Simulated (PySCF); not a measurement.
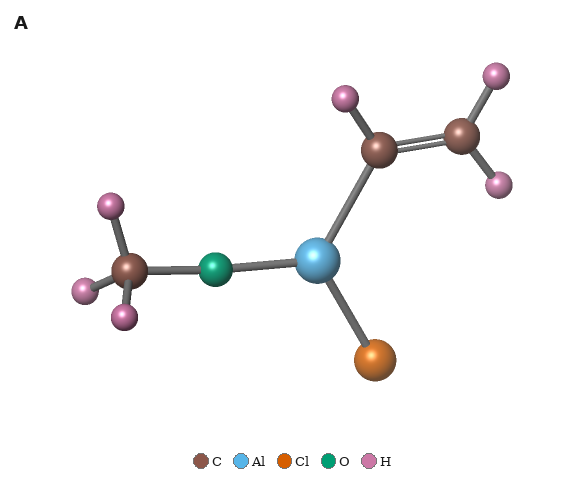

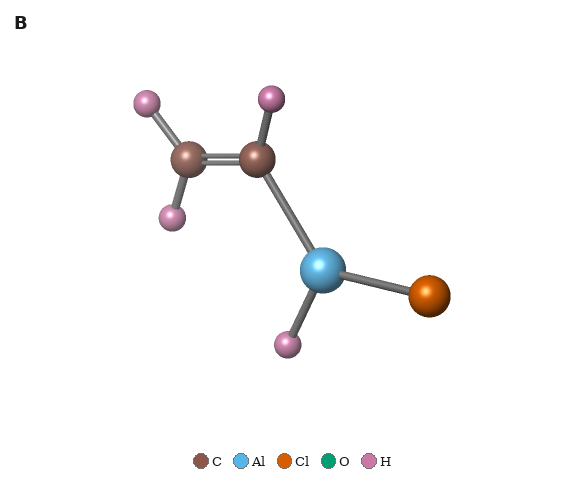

Two related species, optimised with GFN2-xTB; properties computed with PySCF 2.14.0. Both: charge 0, singlet.

Question. Identify both.

Answer. A is C3H6AlClO, B is C2H4AlCl.

Compare them. With PBE0/pcSseg-1: dipole moment (D), HOMO–LUMO gap (eV), HOMO energy (Kohn–Sham orbital) (eV), shielding of Al (ppm), Hirshfeld charge of Al (e), IAO charge of Al (e). With CAM-B3LYP/def2-SVPD: lowest vertical singlet excitation (eV), mean static polarisability (bohr³). With GFN2-xTB: mean Al–C length (Å), mean Al–Cl length (Å).

| quantity | A | B |
| --- | --- | --- |
| dipole moment (D) | 1.99 | 1.70 |
| HOMO–LUMO gap (eV) | 7.05 | 6.72 |
| HOMO energy (Kohn–Sham orbital) (eV) | −7.96 | −8.26 |
| shielding of Al (ppm) | 448.2 | 344.3 |
| Hirshfeld charge of Al (e) | 0.56 | 0.50 |
| IAO charge of Al (e) | 1.08 | 0.86 |
| lowest vertical singlet excitation (eV) | 5.87 | 5.38 |
| mean static polarisability (bohr³) | 77.0 | 63.2 |
| mean Al–C length (Å) | 1.980 | 1.975 |
| mean Al–Cl length (Å) | 2.033 | 2.022 |

Each is one conformer, and no frequency run is at hand to confirm it as a minimum.

The geometry is semi-empirical. Around Al such bond lengths and angles can be off by a tenth of an ångström or more and by several degrees, and values that hang on the shape move with them.

Wall time of the runs with 8 to 12 atoms in the input: PBE0/pcSseg-1 NMR shielding (2 runs), 8.9 to 20 s each; TDDFT CAM-B3LYP/def2-SVPD (2 runs), 8.4 to 33 s each. They ran on one thread of Arm Neoverse V1. Each time covers all that its run computed. The hosts were shared with other jobs, which can slow a run.
